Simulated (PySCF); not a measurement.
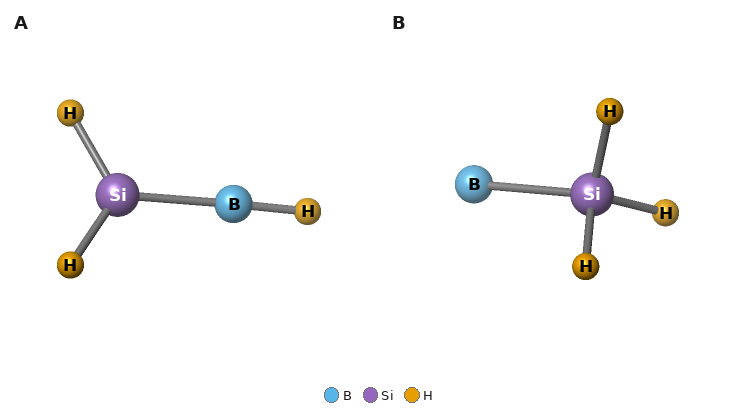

2 stationary structures of one formula. Geometries: PBE0-D4/def2-TZVP. Electronic energies: RHF-CCSD(T) (frozen core)/def2-TZVPP (PySCF 2.14.0), without zero-point energy. No frequency run is at hand to confirm each as a minimum.

### Which structure is the most stable?

A is lowest; B lies 26.3 kcal/mol above it (C3v).

Give E(B) − E(A) in kcal/mol at these levels too: ωB97M-V/def2-TZVPP; B3LYP-D4/def2-TZVPP; r2SCAN-D4/def2-TZVPP; PBE-D4/def2-TZVPP; PBE0-D4/def2-TZVPP; RHF-CCSD(T) (frozen core)/def2-TZVPP; PBE0-D4/def2-TZVP.

```tsv
level	E(B) − E(A) (kcal/mol)
ωB97M-V/def2-TZVPP	+28.8
B3LYP-D4/def2-TZVPP	+30.9
r2SCAN-D4/def2-TZVPP	+34.5
PBE-D4/def2-TZVPP	+33.7
PBE0-D4/def2-TZVPP	+32.0
RHF-CCSD(T) (frozen core)/def2-TZVPP	+26.3
PBE0-D4/def2-TZVP	+32.0
```

Timing: 14 timed runs behind this (inputs of 5 atoms) took 2.9 to 70 s of wall time each (median 5.4 s), on 2 threads of Intel Xeon 6975P-C. The hosts were shared, so the times are rough.
